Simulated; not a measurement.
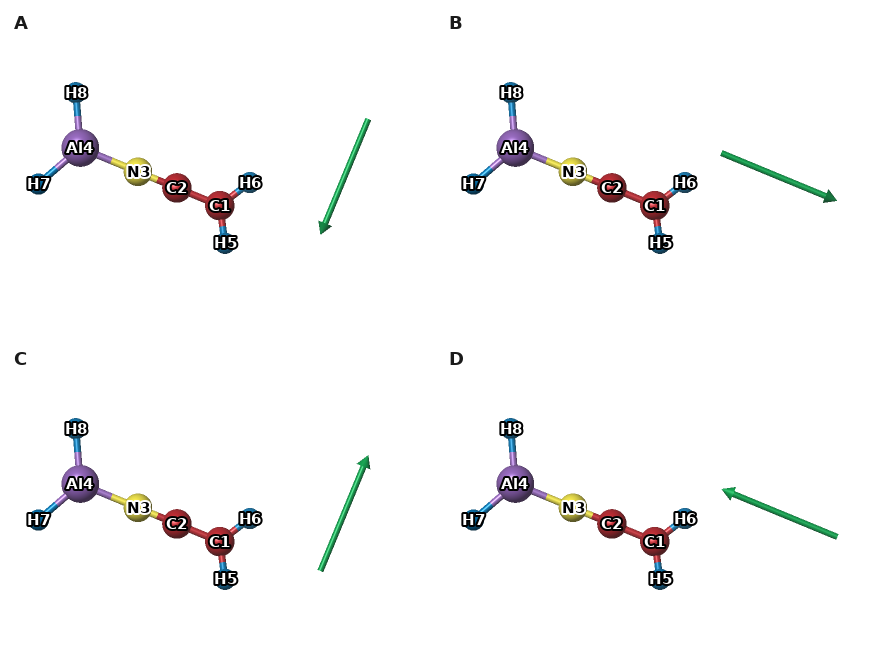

The same molecule four times, each with an arrow. The geometry was computed by an optimisation with PBE0-D4/def2-TZVP. No frequency run is at hand to confirm it as a minimum. Method: RKS PBE0-D4/def2-TZVP.

Which arrow points along the dipole moment, from the negative to the positive end?

Answer. D. The dipole moment is 0.28 D; it points from the side of H5, H6 to the side of H7, H8 (the outermost atoms at the two ends).

Time and hardware: the PBE0-D4/def2-TZVP run behind this (8 atoms in its input) needed 23 s of wall time on 2 threads of Intel Xeon Platinum 8259CL. The host was shared, and the program was a development build.
